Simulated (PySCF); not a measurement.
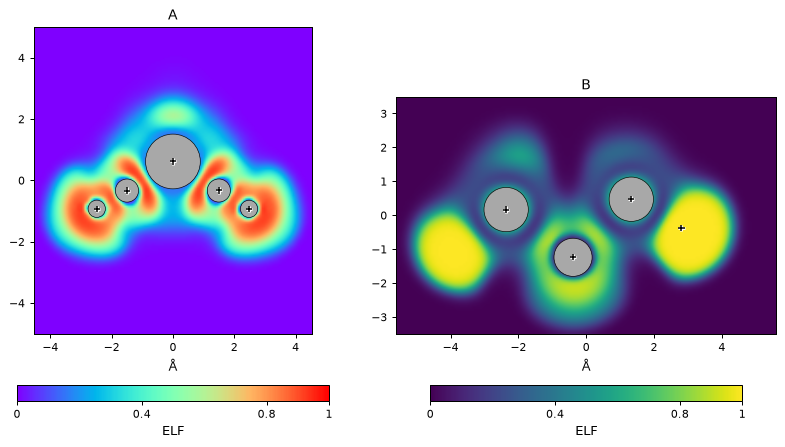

The ELF of 2 systems, each on a plane through atoms (crosses mark nuclei in the plane; grey discs cover the cores).

Level of theory: CAM-B3LYP/def2-SVPD, SCF density, gas phase, scalar-relativistic core potentials on the heavy atoms (PySCF).

System 1: H₆SSn₂ ((H3Sn)2S), the plane of atoms Sn1, S5 and Sn6. Geometry: PBE0-D3(BJ)/def2-SVP; core potentials replace the inner electrons of Sn.

```yaml
atoms:
  - { symbol: Sn, position_ang: [-1.0170, -1.3331, 0.7745] }
  - { symbol: H, position_ang: [-0.7315, -0.6212, 2.3067] }
  - { symbol: H, position_ang: [-1.3204, -3.0098, 0.9104] }
  - { symbol: H, position_ang: [-2.3076, -0.5293, -0.0186] }
  - { symbol: S, position_ang: [0.9882, -1.1567, -0.5786] }
  - { symbol: Sn, position_ang: [1.1024, 1.2527, -0.8171] }
  - { symbol: H, position_ang: [2.7079, 1.5889, -1.2953] }
  - { symbol: H, position_ang: [-0.0216, 1.7673, -2.0035] }
  - { symbol: H, position_ang: [0.7323, 1.9717, 0.6958] }
```

System 2: C₃ClNiO₃ (SMILES [O+]#[C-]->[Ni-]([Cl])(<-[C-]#[O+])<-[C-]#[O+]) (charge −1), the plane of atoms C5, Ni1 and C7. Geometry: PBE0-D3(BJ)/def2-SVP.

```yaml
atoms:
  - { symbol: Ni, position_ang: [0.0147, 0.0037, 0.0767] }
  - { symbol: Cl, position_ang: [-0.1887, 0.2477, 2.3666] }
  - { symbol: C, position_ang: [1.7628, -0.1034, -0.1883] }
  - { symbol: O, position_ang: [2.9038, -0.1822, -0.3309] }
  - { symbol: C, position_ang: [-0.7627, 1.4788, -0.5282] }
  - { symbol: O, position_ang: [-1.2732, 2.4553, -0.8649] }
  - { symbol: C, position_ang: [-0.8693, -1.5010, -0.2302] }
  - { symbol: O, position_ang: [-1.4492, -2.4846, -0.3846] }
```

Q: Which map belongs to which system?

A: Panel A is system 2, C₃ClNiO₃: the plane holds Ni, C and O. C–O (1.15 Å): the ELF peaks at about 0.90 between the atoms (a multiple bond). Panel B is system 1, H₆SSn₂: the plane holds Sn, H and S. Sn–S (2.42 Å): the ELF peaks at about 0.85 in the valence shell of S, 0.9 Å from its nucleus, and drops to about 0.15 between the two atoms.

Of two timed runs behind this (TDDFT CAM-B3LYP/def2-SVPD; inputs of 8 to 9 atoms), the shorter needed 51 s of wall time and the longer 65 s, on one thread of Arm Neoverse V2. The hosts were shared with other jobs, which can slow a run.
